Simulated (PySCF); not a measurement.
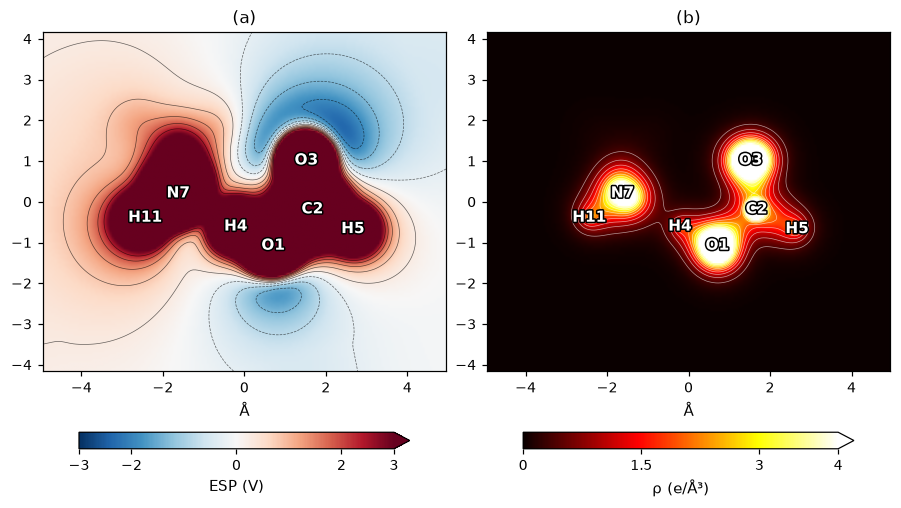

CH₂O₂···CH₅N (SMILES O=CO.CN). (a) electrostatic potential; (b) total electron density on the plane of atoms O1, C2 and H5.

Geometry: PBE0-D3(BJ)/def2-SVPD.

The calculation used wB97M-D3(BJ)/def2-SVPD, SCF density, gas phase in PySCF.

```csv
atom,x (Å),y (Å),z (Å)
O,0.8292,-0.6848,-0.0900
C,-0.2617,-0.0806,0.3148
O,-0.5576,1.0712,0.0976
H,1.4197,-0.0279,-0.6164
H,-0.9092,-0.7660,0.8996
C,1.4417,1.6784,-2.4536
N,2.2992,1.0689,-1.4398
H,1.9162,2.5217,-2.9792
H,0.5223,2.0262,-1.9665
H,1.1619,0.9186,-3.1948
H,3.1522,0.6940,-1.8450
H,2.5767,1.7549,-0.7426
```

What do the fields say about this system?

Answer. The section cuts through O, C, H and N sites.
N7···H4 (1.63 Å): the density falls to about 0.44 e/Å³ on the way (a closed-shell contact with the geometry of a hydrogen bond).
C–O (1.21 Å): ρ at the midpoint is about 3.3 e/Å³.
N–H (1.02 Å): ρ at the midpoint is about 2.8 e/Å³.
C–O (1.31 Å): the density is about 2.6 e/Å³ at the midpoint.
O–H (1.03 Å): the density is about 3.4 e/Å³ at the midpoint.
Outside the dense part of the complex the potential is most negative (−2.4 V) near O3.

Run time: the PySCF run behind this (12 atoms in its input) took 25 s of wall time on one thread of AMD EPYC 9R45, with a peak memory of 0.77 GiB. The host was shared with other jobs.
